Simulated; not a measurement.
# CH10O2Si: nudged elastic band (part 2 of 2)

Continued. System: CH10O2Si. Method: UKS B3LYP-D4/def2-SVP. It belongs to a series of runs on one base structure; here: band between the two ends.

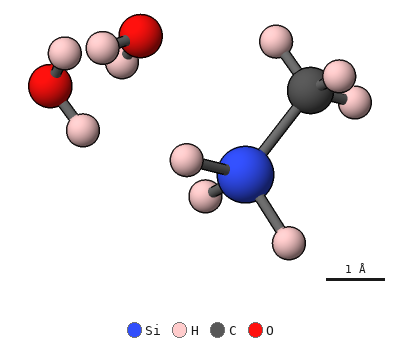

*The structure as given in the input (ball-and-stick view, seen at a tilt).*

## The last band as extended XYZ, continued
```
14
Properties=species:S:1:pos:R:3:forces:R:3 image=4 energy=-13166.93499
Si   -1.0949   -0.0010   -0.8390   -0.0045   0.0033  -0.0030
H     2.0727   -1.3928    0.0542    0.0131  -0.0120   0.0002
H    -0.8950   -1.4596   -1.0644   -0.0032   0.0031   0.0001
H    -2.4284    0.3978   -1.3866   -0.0041   0.0020  -0.0027
C     0.2731    0.9914   -1.6359   -0.0028   0.0008   0.0036
H     0.1787   -0.1029    2.0765   -0.0012   0.0049  -0.0029
O    -1.1351    0.2820    0.8293   -0.0067  -0.0030  -0.0013
H     1.8501   -1.1328    0.7381    0.0131  -0.0083  -0.0030
O     0.8690   -0.4597    2.6662    0.0014  -0.0033  -0.0051
H     1.2611    0.6442   -1.2973   -0.0015   0.0067   0.0151
H     0.1798    2.0610   -1.3892   -0.0099   0.0050  -0.0049
H     0.2288    0.8860   -2.7329    0.0074  -0.0082  -0.0005
H    -1.9461    0.6613    1.1862   -0.0014   0.0056   0.0019
H     0.5864   -1.3752    2.7949    0.0002   0.0034   0.0024
14
Properties=species:S:1:pos:R:3:forces:R:3 image=5 energy=-13166.97389
Si   -1.1799    0.0791   -0.7221   -0.0025   0.0022   0.0032
H     2.4341   -1.7011   -0.0302    0.0126  -0.0072  -0.0024
H    -1.0441   -1.4074   -0.7216   -0.0032   0.0016   0.0088
H    -2.4233    0.4284   -1.4767   -0.0004   0.0000  -0.0023
C     0.3233    0.9005   -1.4556    0.0008  -0.0015   0.0058
H     0.1095    0.1427    1.8985   -0.0022   0.0061  -0.0054
O    -1.3515    0.6530    0.8616   -0.0073   0.0082   0.0010
H     2.1040   -1.3374    0.5557    0.0091  -0.0040  -0.0063
O     0.8735   -0.3669    2.2265   -0.0007   0.0006  -0.0136
H     1.2285    0.6247   -0.8935   -0.0012   0.0012   0.0121
H     0.2170    1.9966   -1.4345   -0.0005  -0.0008   0.0005
H     0.4586    0.5854   -2.5035    0.0058  -0.0066   0.0070
H    -2.2351    0.6263    1.2470   -0.0088  -0.0025   0.0026
H     0.4855   -1.2241    2.4485   -0.0015   0.0025  -0.0110
14
Properties=species:S:1:pos:R:3:forces:R:3 image=6 energy=-13166.99345
Si   -1.1864    0.0765   -0.7317   -0.0145  -0.0115   0.0156
H     2.2135   -2.3174    0.0549    0.0013  -0.0029   0.0021
H    -1.0047   -1.4065   -0.7157   -0.0001   0.0159   0.0015
H    -2.3620    0.3809   -1.6072    0.0109  -0.0020   0.0086
C     0.3560    0.9593   -1.2896    0.0114   0.0022  -0.0120
H     0.0959    0.3613    1.7449   -0.0082  -0.0109   0.0035
O    -1.5222    0.6384    0.8326   -0.0062  -0.0081  -0.0130
H     1.9605   -1.7188    0.4537    0.0021   0.0028  -0.0029
O     0.9898   -0.0021    1.8884    0.0221  -0.0092   0.0057
H     1.1482    0.8055   -0.5400   -0.0118   0.0062  -0.0082
H     0.1733    2.0406   -1.3970    0.0077  -0.0156   0.0011
H     0.7048    0.5646   -2.2581   -0.0051   0.0121   0.0100
H    -2.3946    0.4417    1.1945    0.0061   0.0047  -0.0033
H     0.8280   -0.8243    2.3702   -0.0158   0.0163  -0.0086
```

This output came from the following input.

## Input
```yaml
crystal:
  periodic: [false, false, false]
  atoms:
    - { symbol: Si, position_ang: [-0.377461, -0.714506, -1.200265] }
    - { symbol: H, position_ang: [0.489898, -1.302144, -0.128488] }
    - { symbol: H, position_ang: [-0.336929, -1.694569, -2.331418] }
    - { symbol: H, position_ang: [-1.782062, -0.677588, -0.701224] }
    - { symbol: C, position_ang: [0.256435, 0.966167, -1.746603] }
    - { symbol: H, position_ang: [-0.166827, 0.509944, 1.924524] }
    - { symbol: O, position_ang: [-0.573034, 1.201605, 1.364207] }
    - { symbol: H, position_ang: [1.627495, -0.771771, 2.549312] }
    - { symbol: O, position_ang: [0.68438, -0.992546, 2.569812] }
    - { symbol: H, position_ang: [1.293744, 0.897233, -2.111187] }
    - { symbol: H, position_ang: [0.215351, 1.645267, -0.882882] }
    - { symbol: H, position_ang: [-0.365559, 1.37351, -2.559812] }
    - { symbol: H, position_ang: [-1.521642, 1.073196, 1.493041] }
    - { symbol: H, position_ang: [0.556315, -1.513996, 1.761083] }
magnetization:
  spin_polarized: true
basis:
  gaussian: { orbitals: def2-SVP }
hamiltonian:
  xc: b3lyp
  dispersion: d4
neb:
  order_check: false
  images: 5
  f_tol: 0.05
  max_iterations: 60
  final_atoms:
    - { symbol: Si, position_ang: [-1.18640241, 0.07647048, -0.73172599] }
    - { symbol: H, position_ang: [2.21352866, -2.3173578, 0.05493673] }
    - { symbol: H, position_ang: [-1.0046605, -1.40646666, -0.71567922] }
    - { symbol: H, position_ang: [-2.36198665, 0.38094077, -1.60715398] }
    - { symbol: C, position_ang: [0.35601721, 0.95930866, -1.28964283] }
    - { symbol: H, position_ang: [0.09586502, 0.36127227, 1.74493826] }
    - { symbol: O, position_ang: [-1.52221811, 0.63842101, 0.83258434] }
    - { symbol: H, position_ang: [1.96047177, -1.71879829, 0.45371961] }
    - { symbol: O, position_ang: [0.98976309, -0.00214194, 1.88839202] }
    - { symbol: H, position_ang: [1.14820736, 0.80548729, -0.5399598] }
    - { symbol: H, position_ang: [0.17327776, 2.04060538, -1.39696319] }
    - { symbol: H, position_ang: [0.70483089, 0.56458979, -2.25808183] }
    - { symbol: H, position_ang: [-2.39463307, 0.44172429, 1.19450245] }
    - { symbol: H, position_ang: [0.82804299, -0.82425325, 2.37023342] }
  initial_path:
    images:
      - { positions_ang: [[-0.377461, -0.714506, -1.200265], [0.489898, -1.302144, -0.128488], [-0.336929, -1.694569, -2.331418], [-1.782062, -0.677588, -0.701224], [0.256435, 0.966167, -1.746603], [-0.166827, 0.509944, 1.924524], [-0.573034, 1.201605, 1.364207], [1.627495, -0.771771, 2.549312], [0.68438, -0.992546, 2.569812], [1.293744, 0.897233, -2.111187], [0.215351, 1.645267, -0.882882], [-0.365559, 1.37351, -2.559812], [-1.521642, 1.073196, 1.493041], [0.556315, -1.513996, 1.761083]] }
      - { positions_ang: [[-0.45272509, -0.53695994, -1.05645446], [0.65250396, -1.09910727, -0.05161368], [-0.48796559, -1.67135425, -1.87137887], [-1.84664391, -0.34818932, -0.83343678], [0.32236842, 0.98156769, -1.76308259], [-0.13754425, 0.31786061, 1.92478694], [-0.72117684, 0.92388515, 1.30217283], [1.48807457, -0.76638798, 2.05104951], [0.78351929, -0.88106778, 2.4841609], [1.35768048, 0.82888804, -2.04073173], [0.29685323, 1.76472091, -1.03963777], [-0.23270498, 1.28327104, -2.63753846], [-1.63348993, 0.72074557, 1.48235578], [0.61135464, -1.51807047, 2.04944838]] }
      - { positions_ang: [[-0.52798919, -0.35941389, -0.91264392], [0.81510991, -0.89607053, 0.02526064], [-0.63900218, -1.6481395, -1.41133974], [-1.91122581, -0.01879064, -0.96564956], [0.38830184, 0.99696838, -1.77956217], [-0.1082615, 0.12577722, 1.92504987], [-0.86931968, 0.6461653, 1.24013866], [1.34865415, -0.76100496, 1.55278703], [0.88265858, -0.76958956, 2.39850981], [1.42161696, 0.76054308, -1.97027647], [0.37835546, 1.88417482, -1.19639355], [-0.09985096, 1.19303207, -2.71526492], [-1.74533785, 0.36829514, 1.47167056], [0.66639427, -1.52214493, 2.33781377]] }
      - { positions_ang: [[-0.60325328, -0.18186783, -0.76883338], [0.97771587, -0.6930338, 0.10213496], [-0.79003877, -1.62492475, -0.95130061], [-1.97580772, 0.31060805, -1.09786235], [0.45423526, 1.01236907, -1.79604176], [-0.07897875, -0.06630617, 1.92531281], [-1.01746252, 0.36844545, 1.17810449], [1.20923372, -0.75562193, 1.05452454], [0.98179787, -0.65811134, 2.31285871], [1.48555344, 0.69219812, -1.8998212], [0.45985768, 2.00362873, -1.35314932], [0.03300305, 1.10279311, -2.79299138], [-1.85718578, 0.01584471, 1.46098534], [0.72143391, -1.5262194, 2.62617915]] }
      - { positions_ang: [[-0.79763632, -0.09575506, -0.75646425], [1.38965347, -1.23447514, 0.08640222], [-0.86157934, -1.55210539, -0.87276014], [-2.10453403, 0.33405229, -1.26762622], [0.42149591, 0.99468227, -1.62724211], [-0.02069749, 0.07621998, 1.86518796], [-1.18571438, 0.4584373, 1.06293111], [1.4596464, -1.07668072, 0.85425623], [0.98445295, -0.43945487, 2.17136981], [1.37310475, 0.72996117, -1.44653407], [0.36433104, 2.01595428, -1.36775395], [0.25694567, 0.923392, -2.6146882], [-2.03633488, 0.15780457, 1.37215771], [0.75697027, -1.29223068, 2.54086391]] }
      - { positions_ang: [[-0.99201936, -0.00964229, -0.74409512], [1.80159106, -1.77591647, 0.07066948], [-0.93311992, -1.47928602, -0.79421968], [-2.23326034, 0.35749653, -1.4373901], [0.38875656, 0.97699547, -1.45844247], [0.03758376, 0.21874613, 1.80506311], [-1.35396624, 0.54842915, 0.94775772], [1.71005909, -1.39773951, 0.65398792], [0.98710802, -0.2207984, 2.02988091], [1.26065606, 0.76772423, -0.99324693], [0.2688044, 2.02827983, -1.38235857], [0.48088828, 0.7439909, -2.43638501], [-2.21548398, 0.29976443, 1.28333008], [0.79250663, -1.05824197, 2.45554866]] }
      - { positions_ang: [[-1.18640241, 0.07647048, -0.73172599], [2.21352866, -2.3173578, 0.05493673], [-1.0046605, -1.40646666, -0.71567922], [-2.36198665, 0.38094077, -1.60715398], [0.35601721, 0.95930866, -1.28964283], [0.09586502, 0.36127227, 1.74493826], [-1.52221811, 0.63842101, 0.83258434], [1.96047177, -1.71879829, 0.45371961], [0.98976309, -0.00214194, 1.88839202], [1.14820736, 0.80548729, -0.5399598], [0.17327776, 2.04060538, -1.39696319], [0.70483089, 0.56458979, -2.25808183], [-2.39463307, 0.44172429, 1.19450245], [0.82804299, -0.82425325, 2.37023342]] }
```

Launch command:
```bash
dft run input.yaml --threads 4 --pin off --max-ram 5120MiB --backend cpu --events-out ev --progress --plain --runs-dir out
```

## Summary

| quantity | value |
| --- | --- |
| outcome | converged |
| highest image above the start | 1.310 eV |
| highest image above the end | 1.786 eV |
| hardware | 4 threads of Arm Neoverse N1, 16 GiB of memory available, shared host |
| wall time | 7.6 min (CPU time 29 min) |
| peak memory | 0.34 GiB |

## Notes

Whether the highest image is a saddle point, and of what order, was not checked.
